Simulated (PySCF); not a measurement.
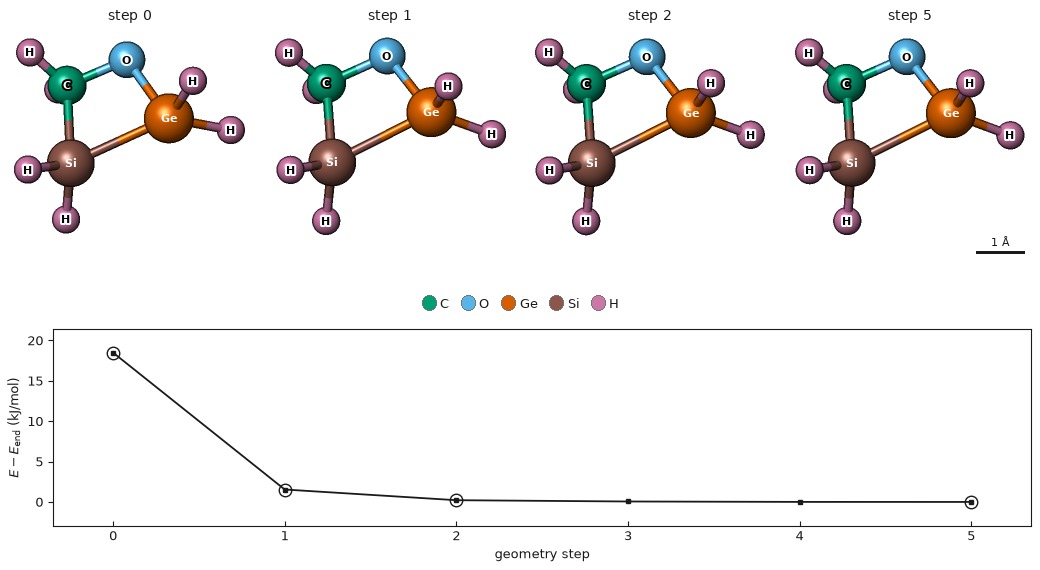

Frames of a relaxation of CH₆GeOSi, marked on the history of the run. The picture is a ball-and-stick view, seen from a free direction.

The start comes from GFN2-xTB. Its atoms were then displaced at random by about 0.01 Å.

The calculation used PBE0-D3(BJ)/def2-SVP geometry optimisation, gas phase (PySCF). 

Q: Describe the path.

A: The largest move after the best rigid fit is that of the Ge atom, 0.12 Å. By element the largest moves are Ge 0.12 Å, H 0.11 Å, O 0.07 Å, C 0.05 Å, Si 0.02 Å. Some distances before and after: Ge–Si 2.315 → 2.377 Å, C–Si 1.885 → 1.931 Å, H–Si 1.467 → 1.495 Å, C–O 1.401 → 1.425 Å. Bond angles that change, for instance: H–Ge–H 101.2° → 109.2°, Si–Ge–H 129.3° → 122.3°, Si–Ge–H 128.1° → 121.7°. Over 5 geometry steps the energy falls by 18.5 kJ/mol. From step 0 to 1: an H atom moves most (0.19 Å), energy −17.0 kJ/mol. From step 1 to 2: an H atom moves most (0.09 Å), energy −1.32 kJ/mol. From step 2 to 5: an H atom moves most (0.02 Å), energy −0.22 kJ/mol.

```json
{"step": "0", "E − E(0), kJ/mol": "0.00"}
{"step": "1", "E − E(0), kJ/mol": "-16.95"}
{"step": "2", "E − E(0), kJ/mol": "-18.28"}
{"step": "3", "E − E(0), kJ/mol": "-18.44"}
{"step": "4", "E − E(0), kJ/mol": "-18.49"}
{"step": "5", "E − E(0), kJ/mol": "-18.49"}
```

Timing: the PBE0-D3(BJ)/def2-SVP geometry optimisation behind this (10 atoms in its input) took 29 s on one thread of Arm Neoverse V1, with a peak memory of 0.44 GiB. The host was shared with other jobs.
